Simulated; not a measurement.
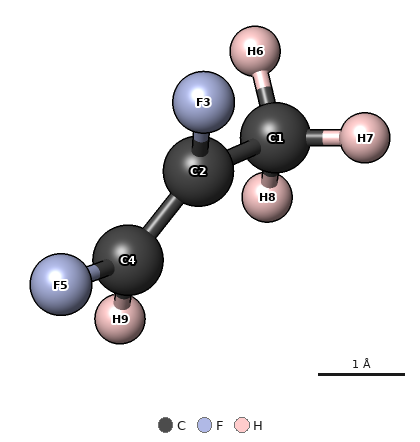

Fig. 1: The structure as given in the input (ball-and-stick view, seen at a tilt; atoms are numbered from 1 in the order of the input).

# C3H4F2: geometry relaxation

- system: C3H4F2
- method: HF/6-31G*, RHF

The geometry comes from this level: PBE0-D4/def2-TZVP. Figures and captions count atoms from 1; the log counts them from 0 in places.

Log
```
The last accepted step is kept in runs//last_step.txt (removed where the run ends without a failure and the disk answers)
Functional definition: HF
  name "HF"
  exchange = exact_x
  correlation = 0
903 factors; integrals over basis functions are off by at most 3.0e-4 eV
mean field evaluation 1: about -8563.0588 eV, gradient 2.9e1 eV
mean field evaluation 2: about -8563.1378 eV, gradient 3.0e1 eV
mean field evaluation 4: about -8565.1764 eV, gradient 4.0e0 eV
mean field evaluation 8: about -8565.2149 eV, gradient 1.3e-4 eV
mean field -8565.21494470 eV, -314.7658435067 hartree, gradient 1.2e-5 eV, S^2 0.000000; 0 other end points of the search recorded, 0 dependent functions left out
the calculation of the forces begins
reference -8565.21494470 eV, -314.7658435067 hartree; 20, 20 occupied and 63, 63 virtual orbitals, 903 factors
relax step   1: F+E_penalty+E_count = -8565.21494470 eV  Δ(F+E_penalty+E_count) = +0.000e0 eV  max|allowed force component| = 9.579e-1 eV/Å  Δτ_max = 0.0000 Å  (33 SCF iters, accepted)
these checks for a lower state are left out or cut short: starts, cluster_reference, orbital_swaps, neighbouring_geometries, increment
903 factors; integrals over basis functions are off by at most 3.0e-4 eV
mean field evaluation 16: about -8565.2333 eV, gradient 2.4e-3 eV
mean field -8565.23331350 eV, -314.7665185476 hartree, gradient 2.5e-5 eV, S^2 0.000000; 0 other end points of the search recorded, 0 dependent functions left out
the calculation of the forces begins
reference -8565.23331350 eV, -314.7665185476 hartree; 20, 20 occupied and 63, 63 virtual orbitals, 903 factors
relax step   2: F+E_penalty+E_count = -8565.23331350 eV  Δ(F+E_penalty+E_count) = -1.837e-2 eV  max|allowed force component| = 2.098e-1 eV/Å  Δτ_max = 0.0138 Å  (32 SCF iters, accepted)
these checks for a lower state are left out or cut short: starts, cluster_reference, orbital_swaps, neighbouring_geometries, increment
903 factors; integrals over basis functions are off by at most 3.0e-4 eV
mean field -8565.23454769 eV, -314.7665639031 hartree, gradient 1.1e-5 eV, S^2 0.000000; 0 other end points of the search recorded, 0 dependent functions left out
the calculation of the forces begins
reference -8565.23454769 eV, -314.7665639031 hartree; 20, 20 occupied and 63, 63 virtual orbitals, 903 factors
relax step   3: F+E_penalty+E_count = -8565.23454769 eV  Δ(F+E_penalty+E_count) = -1.234e-3 eV  max|allowed force component| = 2.960e-2 eV/Å  Δτ_max = 0.0067 Å  (25 SCF iters, accepted)
these checks for a lower state are left out or cut short: starts, cluster_reference, orbital_swaps, neighbouring_geometries, increment
903 factors; integrals over basis functions are off by at most 3.0e-4 eV
mean field -8565.23459610 eV, -314.7665656820 hartree, gradient 1.1e-5 eV, S^2 0.000000; 0 other end points of the search recorded, 0 dependent functions left out
the calculation of the forces begins
reference -8565.23459610 eV, -314.7665656820 hartree; 20, 20 occupied and 63, 63 virtual orbitals, 903 factors
relax step   4: F+E_penalty+E_count = -8565.23459610 eV  Δ(F+E_penalty+E_count) = -4.841e-5 eV  max|allowed force component| = 1.679e-2 eV/Å  Δτ_max = 0.0022 Å  (25 SCF iters, accepted)
these checks for a lower state are left out or cut short: starts, cluster_reference, orbital_swaps, neighbouring_geometries, increment
903 factors; integrals over basis functions are off by at most 3.0e-4 eV
mean field evaluation 32: about -8565.2346 eV, gradient 1.2e-1 eV
mean field -8565.23460068 eV, -314.7665658504 hartree, gradient 8.9e-6 eV, S^2 0.000000; 0 other end points of the search recorded, 0 dependent functions left out
the calculation of the forces begins
reference -8565.23460068 eV, -314.7665658504 hartree; 20, 20 occupied and 63, 63 virtual orbitals, 903 factors
relax step   5: F+E_penalty+E_count = -8565.23460068 eV  Δ(F+E_penalty+E_count) = -4.581e-6 eV  max|allowed force component| = 7.237e-3 eV/Å  Δτ_max = 0.0026 Å  (24 SCF iters, accepted)
these checks for a lower state are left out or cut short: starts, cluster_reference, orbital_swaps, neighbouring_geometries, increment
903 factors; integrals over basis functions are off by at most 3.0e-4 eV
mean field -8565.23459660 eV, -314.7665657005 hartree, gradient 8.3e-5 eV, S^2 0.000000; 0 other end points of the search recorded, 0 dependent functions left out
the calculation of the forces begins
reference -8565.23459660 eV, -314.7665657005 hartree; 20, 20 occupied and 63, 63 virtual orbitals, 903 factors
relax step   6: F+E_penalty+E_count = -8565.23459660 eV  Δ(F+E_penalty+E_count) = +4.079e-6 eV  max|allowed force component| = 9.605e-3 eV/Å  Δτ_max = 0.0010 Å  (20 SCF iters, rejected (line search))
these checks for a lower state are left out or cut short: starts, cluster_reference, orbital_swaps, neighbouring_geometries, increment
903 factors; integrals over basis functions are off by at most 3.0e-4 eV
mean field -8565.23460604 eV, -314.7665660473 hartree, gradient 3.2e-5 eV, S^2 0.000000; 0 other end points of the search recorded, 0 dependent functions left out
the calculation of the forces begins
reference -8565.23460604 eV, -314.7665660473 hartree; 20, 20 occupied and 63, 63 virtual orbitals, 903 factors
relax step   7: F+E_penalty+E_count = -8565.23460604 eV  Δ(F+E_penalty+E_count) = -5.357e-6 eV  max|allowed force component| = 8.771e-4 eV/Å  Δτ_max = 0.0005 Å  (21 SCF iters, accepted)
```

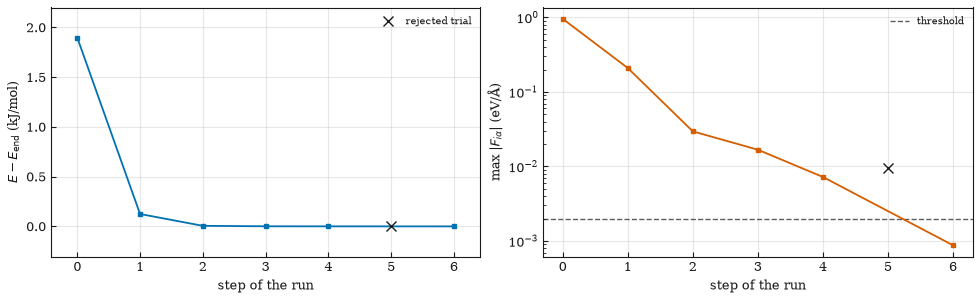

Fig. 2: Progress of the relaxation, step by step (the first geometry is step 0 here and step 1 in the log).

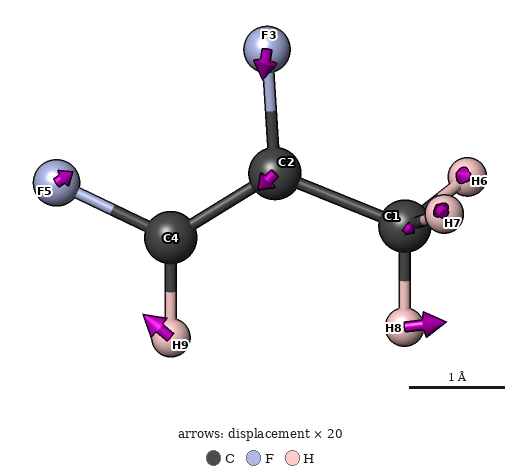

Fig. 3: The starting structure with the displacements as pink arrows, magnified 20 times (ball-and-stick view, seen at a tilt). The two geometries are laid on each other by the best rigid fit. The energy falls by 1.90 kJ/mol in 6 geometry steps. Largest force component: 0.96 eV/Å at the start, 0.00088 eV/Å at the end. The line search rejected the trial step at point 5 (counted from 0) and went back. The atom that moves furthest after the best rigid fit is H8 (0.023 Å). Largest moves by element: H 0.023 Å, F 0.017 Å, C 0.013 Å. Among the contacts that change: C2–C4 1.324 → 1.310 Å, C1–C2 1.478 → 1.490 Å, C4–H9 1.081 → 1.070 Å, C1–H6 1.093 → 1.085 Å. (Atoms are counted from 1 in the order of the input.)

```
903 factors; integrals over basis functions are off by at most 3.0e-4 eV
mean field -8565.23460604 eV, -314.7665660473 hartree, gradient 3.2e-5 eV, S^2 0.000000; 1 other end points of the search recorded, 0 dependent functions left out
the calculation of the forces begins
reference -8565.23460604 eV, -314.7665660473 hartree; 20, 20 occupied and 63, 63 virtual orbitals, 903 factors
Total energy: -8565.23460604 eV, -314.7665660473 hartree
Atom 0 at     0.767201    -0.542630     0.683806 Å, force    -0.000525     0.000089     0.000215 eV/Å
Atom 1 at     0.105324     0.301661    -0.349689 Å, force     0.000296    -0.000015    -0.000447 eV/Å
Atom 2 at     0.960230     0.955139    -1.133817 Å, force     0.000877     0.000335    -0.000167 eV/Å
Atom 3 at    -1.183892     0.440443    -0.533234 Å, force     0.000247    -0.000377    -0.000071 eV/Å
Atom 4 at    -1.679368     1.220652    -1.486972 Å, force     0.000020    -0.000134     0.000291 eV/Å
Atom 5 at     1.404158    -1.282321     0.210224 Å, force    -0.000585     0.000244    -0.000532 eV/Å
Atom 6 at     1.391137     0.071608     1.324551 Å, force    -0.000467     0.000272    -0.000168 eV/Å
Atom 7 at     0.035824    -1.054040     1.296626 Å, force    -0.000375    -0.000075     0.000155 eV/Å
Atom 8 at    -1.926614    -0.052912     0.057505 Å, force     0.000512    -0.000338     0.000725 eV/Å
Dipole moment:    -0.008979    -0.396750     0.481952 e Å
```

Trajectory as extended XYZ (Å, eV, eV/Å), 7 frames, from step=1 to step=7
```
9
Properties=species:S:1:pos:R:3:forces:R:3 step=1 energy=-8565.21494
C     0.7660   -0.5385    0.6788    0.3156  -0.3463   0.4233
C     0.1188    0.3020   -0.3500   -0.9579   0.5271  -0.6498
F     0.9737    0.9621   -1.1421   -0.2414  -0.2160   0.2594
C    -1.1849    0.4404   -0.5331    0.5930  -0.1490   0.1855
F    -1.6906    1.2215   -1.4882    0.1383  -0.2126   0.2606
H     1.4057   -1.2916    0.2107   -0.1658   0.2102   0.1319
H     1.3926    0.0729    1.3338   -0.1620  -0.1712  -0.1823
H     0.0167   -1.0458    1.2864    0.2145   0.1071  -0.1276
H    -1.9240   -0.0654    0.0727    0.2656   0.2508  -0.3009
9
Properties=species:S:1:pos:R:3:forces:R:3 step=2 energy=-8565.23331
C     0.7652   -0.5405    0.6811    0.1221  -0.1262   0.1544
C     0.1091    0.3025   -0.3508   -0.1244   0.1708  -0.2098
F     0.9630    0.9588   -1.1383   -0.0654  -0.0755   0.0911
C    -1.1821    0.4405   -0.5335    0.0516  -0.0359   0.0468
F    -1.6836    1.2199   -1.4861    0.0340  -0.0509   0.0614
H     1.4034   -1.2854    0.2129   -0.0465   0.0539   0.0116
H     1.3903    0.0696    1.3281   -0.0457  -0.0221  -0.0510
H     0.0285   -1.0503    1.2919    0.0416   0.0265  -0.0317
H    -1.9199   -0.0577    0.0636    0.0326   0.0594  -0.0728
9
Properties=species:S:1:pos:R:3:forces:R:3 step=3 energy=-8565.23455
C     0.7665   -0.5421    0.6832    0.0131  -0.0150   0.0189
C     0.1062    0.3023   -0.3504    0.0050   0.0249  -0.0296
F     0.9608    0.9562   -1.1350    0.0009  -0.0080   0.0101
C    -1.1829    0.4409   -0.5335    0.0014  -0.0218   0.0215
F    -1.6811    1.2198   -1.4861   -0.0012   0.0101  -0.0107
H     1.4032   -1.2830    0.2114   -0.0002   0.0009  -0.0077
H     1.3904    0.0705    1.3254   -0.0002   0.0072  -0.0023
H     0.0338   -1.0527    1.2951   -0.0027  -0.0010   0.0012
H    -1.9228   -0.0543    0.0590   -0.0162   0.0026  -0.0014
9
Properties=species:S:1:pos:R:3:forces:R:3 step=4 energy=-8565.23460
C     0.7669   -0.5425    0.6837   -0.0006   0.0003  -0.0016
C     0.1058    0.3019   -0.3502    0.0028   0.0029  -0.0032
F     0.9608    0.9555   -1.1341    0.0024  -0.0005  -0.0003
C    -1.1834    0.4404   -0.5337    0.0007  -0.0076   0.0168
F    -1.6804    1.2204   -1.4864   -0.0009   0.0053  -0.0088
H     1.4037   -1.2825    0.2106    0.0014  -0.0011  -0.0015
H     1.3905    0.0714    1.3249    0.0012   0.0020   0.0005
H     0.0349   -1.0536    1.2959   -0.0010  -0.0008   0.0009
H    -1.9247   -0.0533    0.0585   -0.0061  -0.0004  -0.0028
9
Properties=species:S:1:pos:R:3:forces:R:3 step=5 energy=-8565.23460
C     0.7674   -0.5427    0.6839   -0.0009  -0.0015   0.0019
C     0.1052    0.3015   -0.3495   -0.0010   0.0055  -0.0072
F     0.9599    0.9551   -1.1337    0.0050   0.0012  -0.0012
C    -1.1840    0.4405   -0.5333   -0.0013  -0.0006   0.0009
F    -1.6795    1.2208   -1.4871    0.0051  -0.0030   0.0036
H     1.4045   -1.2824    0.2103   -0.0033   0.0014  -0.0009
H     1.3915    0.0715    1.3246   -0.0031   0.0003  -0.0012
H     0.0359   -1.0541    1.2967    0.0012  -0.0008   0.0012
H    -1.9269   -0.0527    0.0572   -0.0017  -0.0024   0.0030
9
Properties=species:S:1:pos:R:3:forces:R:3 step=6 energy=-8565.23460 accepted=F
C     0.7669   -0.5426    0.6837    0.0096  -0.0014   0.0011
C     0.1056    0.3017   -0.3499   -0.0052  -0.0043   0.0076
F     0.9603    0.9554   -1.1340   -0.0016  -0.0025   0.0023
C    -1.1837    0.4402   -0.5329    0.0023   0.0026  -0.0039
F    -1.6787    1.2204   -1.4867   -0.0096   0.0053  -0.0063
H     1.4038   -1.2821    0.2100    0.0006  -0.0009   0.0022
H     1.3908    0.0718    1.3244    0.0005  -0.0015   0.0008
H     0.0356   -1.0541    1.2967   -0.0004   0.0025  -0.0034
H    -1.9266   -0.0531    0.0578    0.0039   0.0002  -0.0004
9
Properties=species:S:1:pos:R:3:forces:R:3 step=7 energy=-8565.23461
C     0.7672   -0.5426    0.6838   -0.0005   0.0001   0.0002
C     0.1053    0.3017   -0.3497    0.0003   0.0000  -0.0004
F     0.9602    0.9551   -1.1338    0.0009   0.0003  -0.0002
C    -1.1839    0.4404   -0.5332    0.0002  -0.0004  -0.0001
F    -1.6794    1.2207   -1.4870    0.0000  -0.0001   0.0003
H     1.4042   -1.2823    0.2102   -0.0006   0.0002  -0.0005
H     1.3911    0.0716    1.3246   -0.0005   0.0003  -0.0002
H     0.0358   -1.0540    1.2966   -0.0004  -0.0001   0.0002
H    -1.9266   -0.0529    0.0575    0.0005  -0.0003   0.0007
```

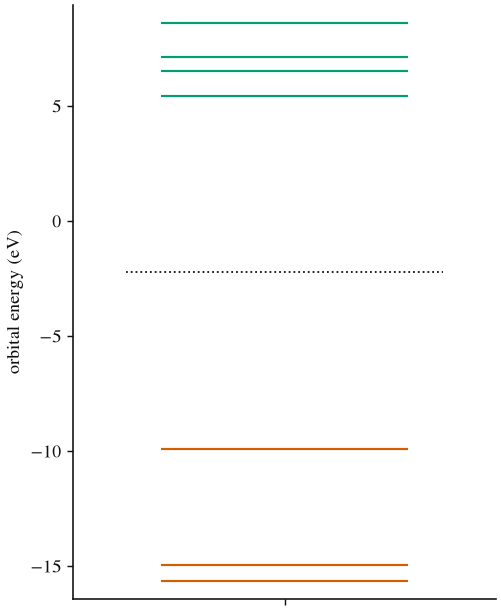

Fig. 4: Orbital energies near the frontier; the dotted line parts filled from empty levels, and levels within 0.02 eV of each other stand side by side. Highest filled −9.91 eV, lowest empty 5.40 eV, 15.31 eV apart.

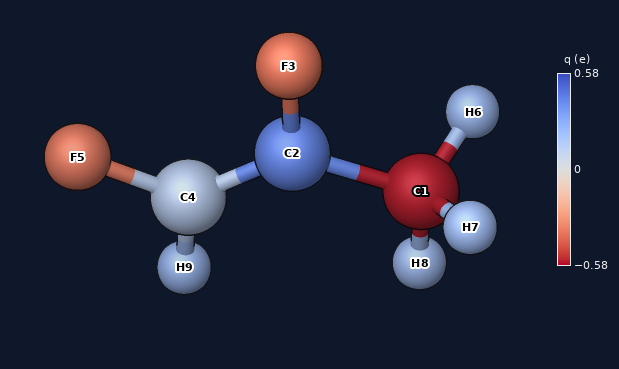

Fig. 5: Mulliken charges, as the colour of each atom (ball-and-stick view, seen at a tilt; atoms are numbered from 1 in the order of the input; Mulliken charges depend strongly on the basis). By element: C −0.55 to +0.40, F −0.38 to −0.36 and H +0.19 to +0.20 e.

This output came from the following input.

Input file
```yaml
crystal:
  periodic: [false, false, false]
  atoms:
    - {symbol: C, position_ang: [0.766000, -0.538500, 0.678800]}
    - {symbol: C, position_ang: [0.118800, 0.302000, -0.350000]}
    - {symbol: F, position_ang: [0.973700, 0.962100, -1.142100]}
    - {symbol: C, position_ang: [-1.184900, 0.440400, -0.533100]}
    - {symbol: F, position_ang: [-1.690600, 1.221500, -1.488200]}
    - {symbol: H, position_ang: [1.405700, -1.291600, 0.210700]}
    - {symbol: H, position_ang: [1.392600, 0.072900, 1.333800]}
    - {symbol: H, position_ang: [0.016700, -1.045800, 1.286400]}
    - {symbol: H, position_ang: [-1.924000, -0.065400, 0.072700]}
basis:
  gaussian:
    orbitals: "6-31G*"
hamiltonian:
  xc: hf
relax:
  f_tol: 0.002
output: {orbitals: {seedname: orbitals}}
```

Command:
```bash
dft run input.yaml --threads 1 --pin off --max-ram 3480MiB --events-out events.jsonl --progress --plain --runs-dir runs
```

Summary

```csv
quantity,value
outcome,converged
total energy,−314.766566 hartree
basis functions,83
largest force,0.001 eV/Å
SCF solution under orbital rotations,stable
HOMO,−9.91 eV
LUMO,5.40 eV
dipole moment,3.00 D
hardware,"1 thread of Arm Neoverse V1, 24 GiB of memory available, shared host"
wall time,12 s
peak memory,0.14 GiB
```
